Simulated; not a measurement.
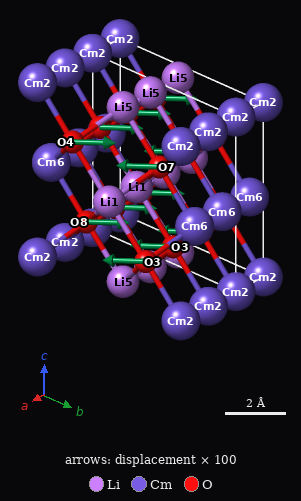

A relaxation of solid LiCmO$_{2}$ (built on the NaFeO2 type). The starting structure is drawn; green arrows show the displacements (the part carried along by the change of the cell is left out), 100 times their true length.

A ball-and-stick model of the reduced cell, repeated 3 × 1 × 1 with one cell outlined, seen slightly off an axis. Lengths and directions refer to the drawn axes.

Case: volume × 0.960.

Theory: DFT PBE, scalar-relativistic, plane waves, PAW.

Input file:
```yaml
crystal:
  lattice:
    - [1.7187820847, 0.9923392993, 5.0338391595]
    - [-1.7311419281, -0.9994752582, 10.0732130485]
    - [-0.0073333311, -3.9851993307, 10.0732130485]
  atoms:
    - { symbol: Li, position: [0.5, 0.5, 0.0] }
    - { symbol: Cm, position: [0.0, 0.0, 0.0], spin: 6.86 }
    - { symbol: O, position: [0.2530764492, 0.2509974265, 0.0] }
    - { symbol: O, position: [0.7469235508, 0.7490025735, 0.0] }
    - { symbol: Li, position: [0.5, 0.5, 0.5] }
    - { symbol: Cm, position: [0.0, 0.0, 0.5], spin: -6.86 }
    - { symbol: O, position: [0.2530767097, 0.2509974218, 0.5] }
    - { symbol: O, position: [0.7469232903, 0.7490025782, 0.5] }
basis:
  ecutwfc: 420
  ecutrho_ratio: 4
kpoints:
  mp_grid: { grid: [8, 8, 4] }
hamiltonian:
  xc: pbe
scf:
  occupations: { method: gaussian, width: 0.05 }
output:
  forces: true
  stress: true
  eigenvalues: true
  populations: true
magnetization:
  spin_polarized: true
relax:
  f_tol: 0.01
  max_steps: 40
  cell: { stress_tol: 0.1, fix: [volume] }
```

**What happened in the run?**

The energy falls by 0.9 meV per atom in 2 accepted moves (3 points after the start). Largest force component: 0.18 eV/Å at the start, 0.0013 eV/Å at the end. The pressure goes from 4.12 to 3.02 GPa. The SCF was repeated once at an unchanged geometry on a basis and grid sized afresh for the cell, which shifted the energy by less than 0.05 meV per atom at most. The largest moves relative to the cell, 0.015 Å, are those of O3, O4, O7 and O8. O7 goes along [0 −3 −1]. Li and Cm stay in place. The drawn cell changes at constant volume: a 3.448 → 3.458 Å (+0.3 %), b 5.411 → 5.385 Å (−0.5 %), c 5.968 → 5.986 Å (+0.3 %), α 111.5° → 111.6°. Near-neighbour distances that change, for instance: Cm2–O7 2.344 → 2.353 Å, Cm2–O3 2.335 → 2.344 Å, Li1–O3 2.370 → 2.362 Å. The space group stays C2/m (No. 12). The run may lie on a higher electronic state than the lowest, so the end point isn't shown to be the ground-state structure. The run took about 5 core-minutes on a shared host.
